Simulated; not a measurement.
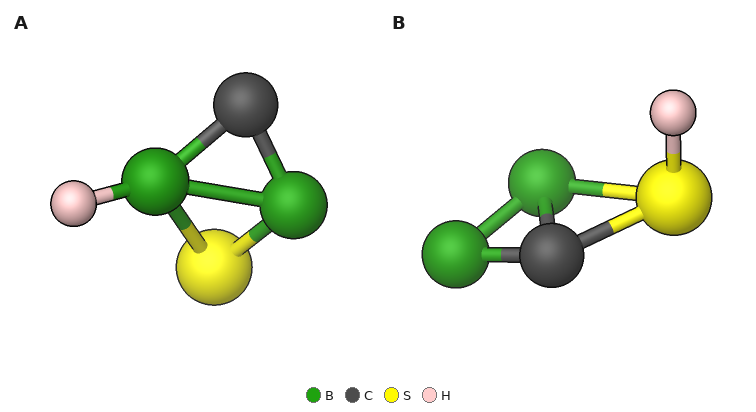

2 stationary structures of one formula. State: charge +1, singlet. Geometries: PBE-D4/def2-SVP. Electronic energies: PBE-D4/def2-SVP, without zero-point energy. No frequency run is at hand to confirm each as a minimum.

Question: Rank them by energy, lowest first.

Answer: A is lowest (C1); B lies 1.107 eV above it (C1).

Cost: of two timed runs behind this (inputs of 5 atoms), the shorter took 5.5 s of wall time and the longer 11 s, on 2 threads of Arm Neoverse V2. The hosts were shared with other jobs. The program was a development build.
